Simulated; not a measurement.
Input file:

```
crystal:
  periodic: [false, false, false]
  atoms:
    - {symbol: C, position_ang: [-3.012261, -2.527485, -1.475235]}
    - {symbol: C, position_ang: [-2.073685, -1.445989, -0.971039]}
    - {symbol: C, position_ang: [-2.484770, -0.900423, 0.387909]}
    - {symbol: C, position_ang: [-1.541061, 0.165439, 0.908461]}
    - {symbol: C, position_ang: [-0.198017, -0.358762, 1.362646]}
    - {symbol: O, position_ang: [-0.002701, -1.530956, 1.575156]}
    - {symbol: C, position_ang: [0.903474, 0.660072, 1.519242]}
    - {symbol: C, position_ang: [1.695771, 0.779749, 0.217718]}
    - {symbol: C, position_ang: [2.818642, 1.800167, 0.302882]}
    - {symbol: C, position_ang: [3.612122, 1.907382, -0.987429]}
    - {symbol: H, position_ang: [-4.035611, -2.152086, -1.568210]}
    - {symbol: H, position_ang: [-3.033671, -3.376899, -0.787187]}
    - {symbol: H, position_ang: [-2.705283, -2.901285, -2.454677]}
    - {symbol: H, position_ang: [-1.057137, -1.845233, -0.903271]}
    - {symbol: H, position_ang: [-2.038183, -0.621679, -1.693992]}
    - {symbol: H, position_ang: [-3.496916, -0.486956, 0.322832]}
    - {symbol: H, position_ang: [-2.521692, -1.720978, 1.110693]}
    - {symbol: H, position_ang: [-1.377616, 0.955722, 0.165569]}
    - {symbol: H, position_ang: [-1.967415, 0.678995, 1.781187]}
    - {symbol: H, position_ang: [0.485441, 1.636248, 1.786350]}
    - {symbol: H, position_ang: [1.564230, 0.329691, 2.324178]}
    - {symbol: H, position_ang: [1.021095, 1.051419, -0.603326]}
    - {symbol: H, position_ang: [2.107239, -0.203309, -0.034146]}
    - {symbol: H, position_ang: [2.398575, 2.778840, 0.561913]}
    - {symbol: H, position_ang: [3.487303, 1.528877, 1.127463]}
    - {symbol: H, position_ang: [2.970712, 2.206080, -1.821342]}
    - {symbol: H, position_ang: [4.413658, 2.644668, -0.904541]}
    - {symbol: H, position_ang: [4.067761, 0.948705, -1.249823]}
basis:
  gaussian: {orbitals: def2-TZVPP}
hamiltonian: {xc: pbe0, dispersion: d4}
output: {orbitals: {seedname: orbitals}}
```

Command:

```sh
dft run in.yaml --threads 4 --pin off --events-out ev --progress --plain --max-ram 66560MiB --backend cuda --devices 0, --max-vram 37GiB
```

Geometry: PBE0-D4/def2-TZVP.

These are results of an electronic-structure code, RKS PBE0-D4/def2-TZVPP, not measurements.

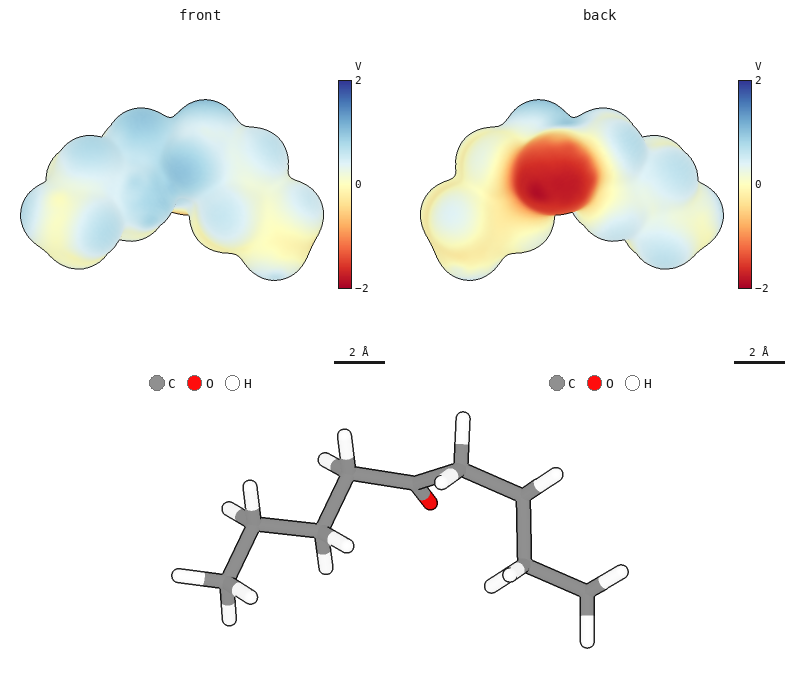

C₉H₁₈O (SMILES CCCCC(=O)CCCC). The molecular electrostatic potential painted on the density surface at 0.002 e/bohr³, seen from the front and from behind; the colour scale runs from red (negative) to blue (positive). The bare structure is drawn below in the same view.

Which sites attract a positive test charge, and which a negative one?

Answer. A positive charge is drawn to the negative regions and a negative charge to the positive ones. The most negative region (about −1.8 V, or −42 kcal/mol for a unit charge) lies over O6, the most positive (about +1.0 V, or +23 kcal/mol for a unit charge) over H18, H19 and H20. O6 is a likely acceptor of a hydrogen bond.

Timing: the PBE0-D4/def2-TZVPP single point behind this (28 atoms in its input) took 4.6 s of wall time on one NVIDIA H100 GPU, with 4 threads of AMD EPYC 7R13. The host and GPU were shared, so the time is rough. The program was a development build.
